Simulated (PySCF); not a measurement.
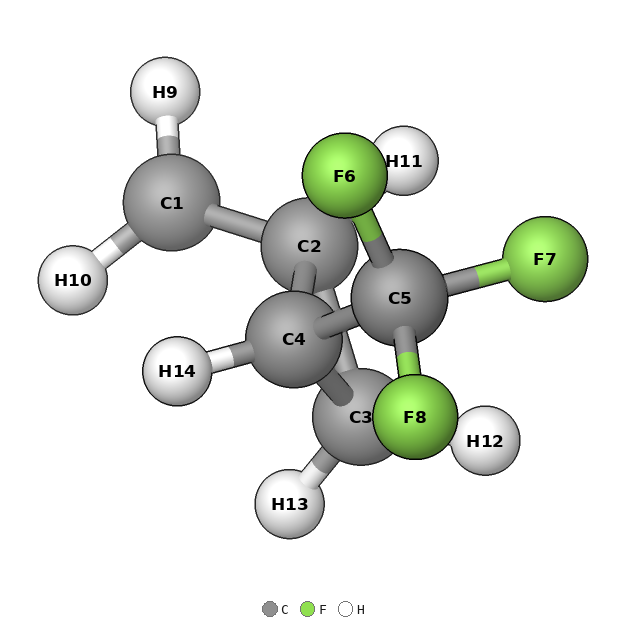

State: neutral, doublet. The geometry was computed by an optimisation with GFN2-xTB. No frequency run is at hand to confirm it as a minimum. Computed with UKS B3LYP, pcH-1 on C F H, non-relativistic (PySCF 2.14.0). Fermi-contact and spin-dipolar terms alone, no spin-orbit part.

Question. Which nucleus has the largest dipolar (anisotropic) hyperfine coupling?

Answer. 13C at C1: principal values −77.0, −76.1, 153.1 MHz.

List the isotropic and dipolar parts for the nuclei with the largest dipolar parts, one of each equivalent set.

```json
{"atom": "C1", "isotope": "13C", "a_iso (MHz)": "80.0", "dipolar part (MHz)": "−77.0, −76.1, 153.1"}
{"atom": "H9", "isotope": "1H", "a_iso (MHz)": "−62.1", "dipolar part (MHz)": "−37.5, 0.2, 37.3"}
{"atom": "H10", "isotope": "1H", "a_iso (MHz)": "−59.3", "dipolar part (MHz)": "−36.5, −0.4, 36.9"}
{"atom": "F8", "isotope": "19F", "a_iso (MHz)": "32.3", "dipolar part (MHz)": "−14.1, −13.5, 27.6"}
{"atom": "C4", "isotope": "13C", "a_iso (MHz)": "59.7", "dipolar part (MHz)": "−10.1, −9.9, 20.0"}
{"atom": "C3", "isotope": "13C", "a_iso (MHz)": "51.2", "dipolar part (MHz)": "−9.3, −9.2, 18.6"}
{"atom": "H14", "isotope": "1H", "a_iso (MHz)": "−6.7", "dipolar part (MHz)": "−6.3, −1.0, 7.3"}
{"atom": "H11", "isotope": "1H", "a_iso (MHz)": "2.8", "dipolar part (MHz)": "−4.2, −2.9, 7.1"}
```

The PySCF run behind this (14 atoms in its input) took 51 s on one thread of Arm Neoverse V2, with a peak memory of 0.97 GiB. The host was shared with other jobs.
